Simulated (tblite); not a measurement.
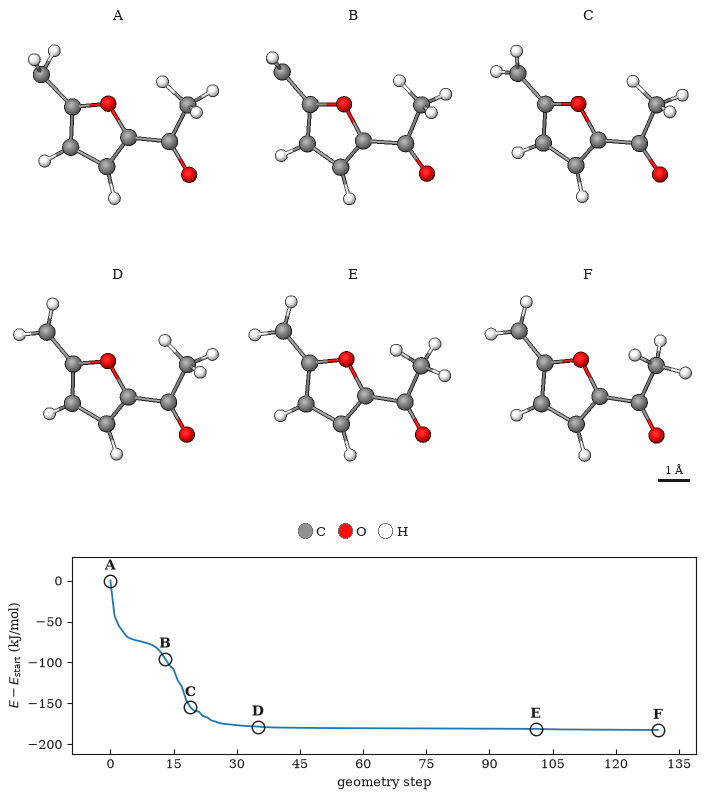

Frames of a relaxation of C7H7O2 (multiplicity 2), marked on the history of the run. The picture is a ball-and-stick view, seen at a tilt.

The calculation used tblite, GFN2-xTB geometry optimisation, gas phase. 

### Describe the path.

The atom that moves furthest after the best rigid fit is an H atom (1.35 Å). By element the largest moves are H 1.35 Å, C 0.27 Å, O 0.14 Å. Near-neighbour distances that change, for instance: C–C 1.479 → 1.357 Å, C–O 1.291 → 1.354 Å, C–O 1.318 → 1.366 Å, C–O 1.261 → 1.218 Å. Among the angles between lasting bonds that change: C–C–H 107.1° → 120.3°, H–C–H 107.3° → 118.8°, C–C–H 112.1° → 120.9°. Groups turn about C–C by about 50°. Over 130 geometry steps the energy falls by 182.5 kJ/mol. From step 0 to 13: an H atom moves most (0.65 Å), energy −95.4 kJ/mol. From step 13 to 19: an H atom moves most (0.56 Å), energy −59.5 kJ/mol. From step 19 to 35: H atoms move most (0.39 Å), energy −23.5 kJ/mol. From step 35 to 101: an H atom moves most (0.61 Å), energy −2.73 kJ/mol. From step 101 to 130: H atoms move most (0.33 Å), energy −1.40 kJ/mol.

Time and hardware: the GFN2-xTB geometry optimisation behind this (16 atoms in its input) needed 0.65 s of wall time on one thread of Arm Neoverse V2, with a peak memory of 0.18 GiB. The host was shared with other jobs.
